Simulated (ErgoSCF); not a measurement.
# SiH2O (SMILES O[SiH]) at UB3LYP/6-31++G

Aim: the interaction energy of two rigid parts of SiH2O at UB3LYP/6-31++G, from 3 runs. 

Program for the calculation: ErgoSCF 3.8.

4 further runs of the same task are left out: 3 that didn't finish, 1 set aside as unsound or not needed.

### 1 Starting point

The species is SiH2O (4 atoms), meant as a singlet with charge 0. As SMILES, `O[SiH]`. The coordinates come from a GFN2-xTB relaxation.

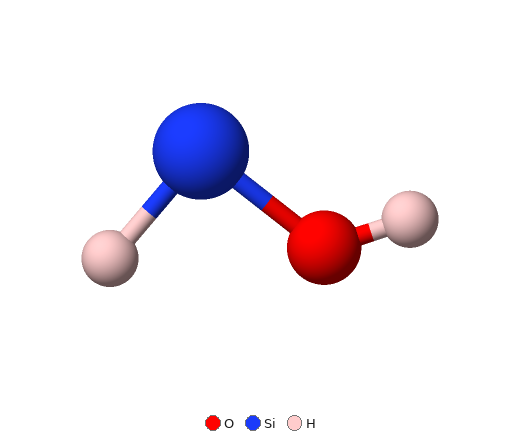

The structure, seen from a chosen angle (oxygen red, silicon blue, hydrogen pink).

### 2 The energy at UB3LYP/6-31++G

job.ego

```
set_nthreads("env")
scf.starting_guess_disturbance = 0.1
basis = "6-31++G"
scf.use_diagonalization = 1
scf.force_unrestricted = 1
tmpdir = "."
scf.output_mulliken_pop = 1
scf.convergence_threshold = 1e-06
scf.max_number_of_iterations = 100
molecule_inline Angstrom
O        0.083240      -0.684270       0.232470
Si       0.213460       0.930990      -0.075430
H        0.683970      -1.162460       0.794790
H       -0.980670       0.915740      -0.951830
EOF
run "B3LYP-G"
```

On the command line:

```console
$ ergo job.ego
```

The program printed:

```text
[...]
INDF Weighted mixed functional:
[...]
INSC Energy   1 =       -185.05274937093
[...]
INDE E_LUMO =         -0.09154490408
[...]
INSC Energy  23 =       -365.85219293324  ( diff     -0.000000002337515 )
[...]
RESC CONVERGED after  23 iterations.
RESC FINAL ENERGY:       -365.85219293324
RESC FINAL <S2> =          0.00000000115
[...]
INSC SCF: dipole_moment_x [atomic units] =       0.40345996
INSC SCF: dipole_moment_y [atomic units] =      -0.05904904
INSC SCF: dipole_moment_z [atomic units] =       0.31212048
[...]
```

Run time: 21 s. Hardware: 1 thread of Intel Xeon at 2.50GHz (Skylake/Cascade Lake), shared host; peak memory 0.27 GiB.

### 3 SiOH

job.ego

```
set_nthreads(1)
molecule_inline Angstrom
O      0.083240    -0.684270     0.232470
Si     0.213460     0.930990    -0.075430
H      0.683970    -1.162460     0.794790
EOF
scf.convergence_threshold = 1e-06
scf.use_diagonalization = 1
scf.starting_guess_disturbance = 0.1
basis = "6-31++G"
scf.output_mulliken_pop = 1
charge = 0
scf.max_number_of_iterations = 100
tmpdir = "."
spin_polarization = 1
run "B3LYP-G"
```

On the command line:

```console
$ ergo job.ego
```

The program printed:

```text
[...]
INDF Weighted mixed functional:
[...]
INSC Energy   1 =       -211.35896969766
[...]
INDE E_LUMO =         -0.08338430109
[...]
INSC Energy  19 =       -365.24169670288  ( diff     -0.000000000898808 )
[...]
RESC CONVERGED after  19 iterations.
RESC FINAL ENERGY:       -365.24169670288
RESC FINAL <S2> =          0.75141692671
[...]
INSC SCF: dipole_moment_x [atomic units] =       0.54550070
INSC SCF: dipole_moment_y [atomic units] =      -0.10915672
INSC SCF: dipole_moment_z [atomic units] =       0.42934281
[...]
```

It took 15 s on 1 thread of Intel Xeon at 2.50GHz (Skylake/Cascade Lake), shared host; peak memory 0.27 GiB.

### 4 The H atom, same level

ergo.in

```
# H
set_nthreads(1)
molecule_inline Angstrom
H  -0.980670 0.915740 -0.951830
EOF
spin_polarization = 1
tmpdir = "."
scf.max_number_of_iterations = 100
scf.output_mulliken_pop = 1
scf.starting_guess_disturbance = 0.1
scf.use_diagonalization = 1
scf.convergence_threshold = 1e-06
basis = "6-31++G"
run "B3LYP-G"
```

On the command line:

```console
$ ergo ergo.in
```

The program printed:

```text
[...]
INDF Weighted mixed functional:
[...]
INSC Energy   1 =         -0.34032069288
[...]
INDE E_LUMO =          0.04975086365
[...]
INSC Energy   6 =         -0.50166591831  ( diff     -0.000000000810585 )
[...]
RESC CONVERGED after   6 iterations.
RESC FINAL ENERGY:         -0.50166591831
RESC FINAL <S2> =          0.75000000000
[...]
INSC SCF: dipole_moment_x [atomic units] =      -0.00000000
INSC SCF: dipole_moment_y [atomic units] =       0.00000000
INSC SCF: dipole_moment_z [atomic units] =      -0.00000000
[...]
```

It took 1.6 s on 1 thread of Intel Xeon at 2.50GHz (Skylake/Cascade Lake), shared host; peak memory 0.27 GiB.

### 5 Results

Level: UB3LYP/6-31++G.

| quantity | value |
| --- | --- |
| molecule: total energy | -365.85219 Eh |
| molecule: dipole moment | 1.31 D |
| SiOH: total energy | -365.24170 Eh |
| SiOH: dipole moment | 1.79 D |
| SiOH: ⟨S²⟩ | 0.751 |
| H atom: total energy | -0.50167 Eh |
| H atom: dipole moment | 0.00 D |
| H atom: ⟨S²⟩ | 0.750 |
| interaction energy of the rigid parts SiOH and H (parts in their own basis; closest atoms 1.48 Å apart) | -2.961 eV |

**Reading.** The interaction energy of the rigid parts SiOH and H (parts in their own basis; closest atoms 1.48 Å apart) is −2.96 eV (−286 kJ/mol): the parts attract. Without counterpoise this holds the superposition error of the basis. Mulliken charges (molecule) run from -0.76 on O1 to +0.46 on H3; in a basis this large or diffuse they mean little.
